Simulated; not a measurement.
**How basis sets differ on C2H5NOSn (SnH2Me(NCO))**

C2H5NOSn: 10 atoms, total charge 0, spin state singlet. As SMILES, `[H][Sn]([H])([CH3])[N]=C=O`. The shape comes from GFN2-xTB, which is rough for such elements, and wasn't checked as a minimum. This is one conformer, not always the lowest.

Each level gives the HOMO–LUMO gap (eV). The values are calculated.

```tsv
level	kind	program	value (eV)	CPU time
HF/STO-3G	Hartree–Fock	unnamed code	16.95	3.6 s
HF/3-21G	Hartree–Fock	unnamed code	13.89	5.2 s
HF/def2-SVP (core potential)	Hartree–Fock	unnamed code	13.97	10 s
HF/def2-SVPD (core potential)	Hartree–Fock	unnamed code	12.89	23 s
```

All-electron rows without a relativistic Hamiltonian named are non-relativistic, while core potentials hold scalar relativity, so basis and relativity change together. The values span 12.89 to 16.95 eV. A Hartree–Fock LUMO above zero doesn't converge with the basis: it sinks as sets grow more diffuse. Orbital gaps aren't excitation energies. Times are those of the runs behind each value, whatever else they computed, on shared processors: orders of magnitude only.

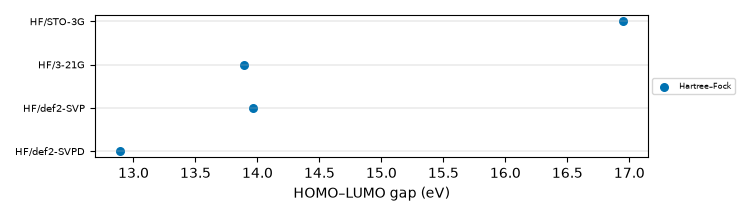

The values of the table, level by level.

Hardware used for the timed runs behind this: one thread of Intel Xeon at 2.7 GHz. The hosts were shared with other jobs. The program was a development build.
